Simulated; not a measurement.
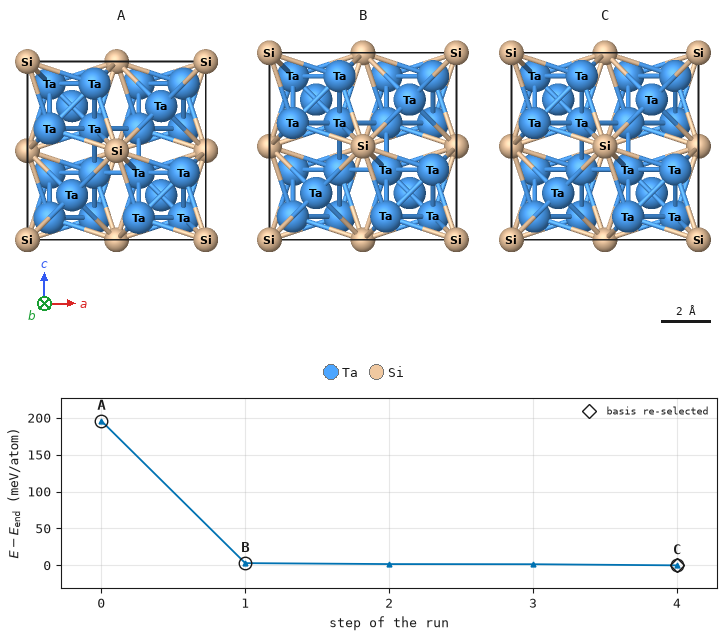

Frames of a relaxation of crystalline Ta$_{5}$Si (a generated structure, set up in F-43m) (coarse preliminary run), marked on the history of the run. Style: ball-and-stick. Shown: the conventional cell (4 times the calculation's cell), along the b axis. Lengths and directions refer to the drawn axes.

Method: DFT PBE, scalar-relativistic, plane waves, PAW.

Input file:
```yaml
crystal:
  lattice:
    - [0.0, 3.6505364, 3.6505364]
    - [3.6505364, 0.0, 3.6505364]
    - [3.6505364, 3.6505364, 0.0]
  atoms:
    - { symbol: Ta, position: [0.75, 0.75, 0.75] }
    - { symbol: Ta, position: [0.37588916, 0.37588916, 0.87233251] }
    - { symbol: Ta, position: [0.37588916, 0.87233251, 0.37588916] }
    - { symbol: Ta, position: [0.37588916, 0.37588916, 0.37588916] }
    - { symbol: Ta, position: [0.87233251, 0.37588916, 0.37588916] }
    - { symbol: Si, position: [0.0, 0.0, 0.0] }
basis:
  ecutwfc: 420
kpoints:
  mp_grid: { grid: [4, 4, 4] }
hamiltonian:
  xc: pbe
scf:
  occupations: { method: gaussian, width: 0.1 }
  lower_state_search: "off"
output:
  forces: true
  stress: true
  eigenvalues: true
relax:
  adjacent_minimum: "off"
  f_tol: 0.04
  max_steps: 70
  cell: { stress_tol: 0.4 }
```

Command:
```bash
dft run input.yaml --threads 1 --pin off --max-ram 2560MiB --backend cpu --events-out ev --progress --plain --runs-dir out
```

Q: Describe the path.

A: The atoms keep their places relative to the cell (all moves are under 0.005 Å). The drawn cell changes as follows: a = b = c 7.301 → 7.660 Å (+4.9 %); the volume changes by +15.5 %. Among the contacts that change: Ta1–Si6 3.161 → 3.317 Å, Ta1–Ta2 3.025 → 3.174 Å, Ta2–Si6 3.029 → 3.177 Å, Ta2–Ta3 2.563 → 2.693 Å. The space group stays F-43m (No. 216). The energy falls by 196 meV per atom in 3 accepted moves (4 points after the start). The largest force component goes from 0.41 to 0.0016 eV/Å. The pressure goes from 27.89 to 0.01 GPa. The SCF was repeated once at an unchanged geometry on a basis and grid sized afresh for the cell, which shifted the energy by 1.5 meV per atom at most. Cost: 17 s on 1 thread of Arm Neoverse V1, on a shared host, peak memory 0.34 GiB. Energy changes below include the shifts from bases selected anew. From step 0 to 1: volume +15.4 %, energy −193 meV per atom. From step 1 to 4: energy −3.0 meV per atom.

| step | E − E(0), meV/atom | largest force component, eV/Å | pressure, GPa | volume, Å³/atom | note |
| --- | --- | --- | --- | --- | --- |
| 0 | 0.00 | 0.4093 | 27.89 | 16.216 |  |
| 1 | -192.95 | 0.2503 | -0.02 | 18.706 |  |
| 2 | -194.24 | 0.0929 | 0.01 | 18.711 |  |
| 3 | -194.44 | 0.0016 | -0.05 | 18.725 |  |
| 4 | -195.97 | 0.0016 | 0.01 | 18.725 | same geometry, new basis |
